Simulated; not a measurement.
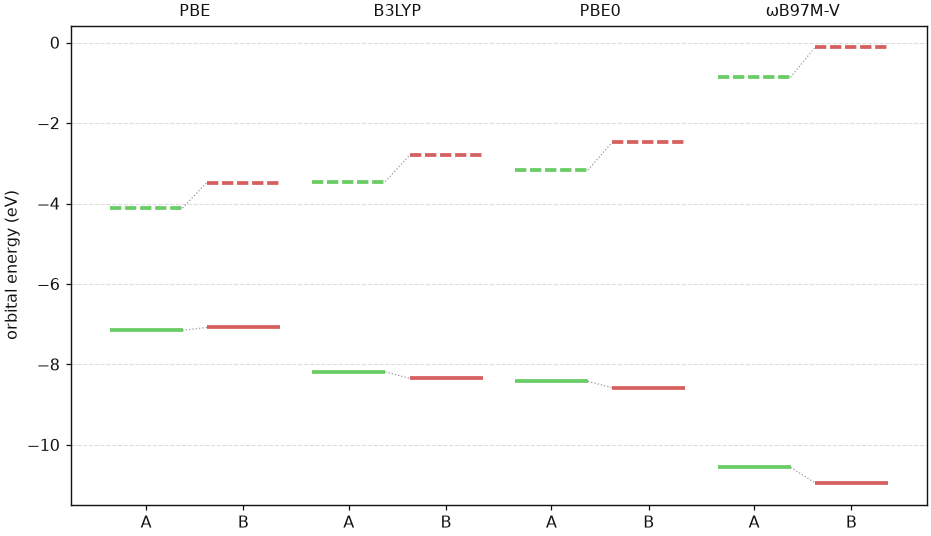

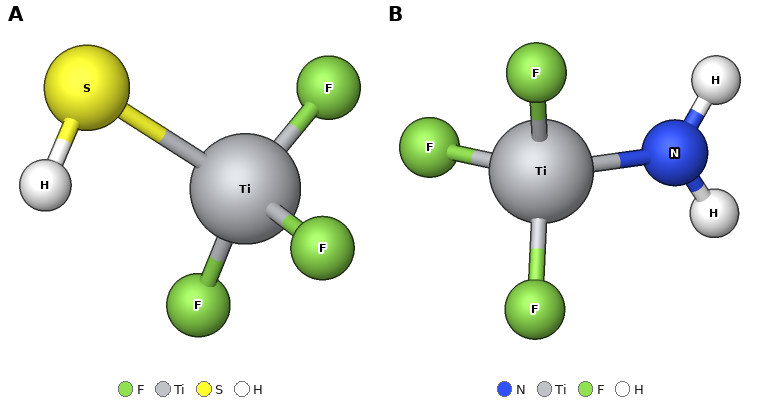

One change: A, TiHSF₃ (SMILES [F][Ti]([F])([F])[SH]), becomes B, TiNH₂F₃ (SMILES [NH2][Ti]([F])([F])[F]). SH on Ti is replaced by NH₂. HOMO (solid) and LUMO (dashed) computed in def2-TZVPP at PBE0-D4/def2-TZVP geometries, both minima by their frequencies, gas phase.

What does the change do to HOMO and LUMO?

PBE: the HOMO rises by 0.07 eV, the LUMO rises by 0.63 eV, and the separation goes from 3.04 to 3.60 eV. B3LYP: the HOMO falls by 0.16 eV, the LUMO rises by 0.65 eV, and the separation goes from 4.73 to 5.55 eV. PBE0: the HOMO falls by 0.16 eV, the LUMO rises by 0.70 eV, and the separation goes from 5.25 to 6.11 eV. ωB97M-V: the HOMO falls by 0.38 eV, the LUMO rises by 0.75 eV, and the separation goes from 9.70 to 10.83 eV.

Do the functionals agree on the effect?

Not on every direction; the HOMO shift lies between −0.38 and 0.07 eV and the LUMO shift between 0.63 and 0.75 eV, while the separations themselves differ by up to 7.2 eV between functionals.
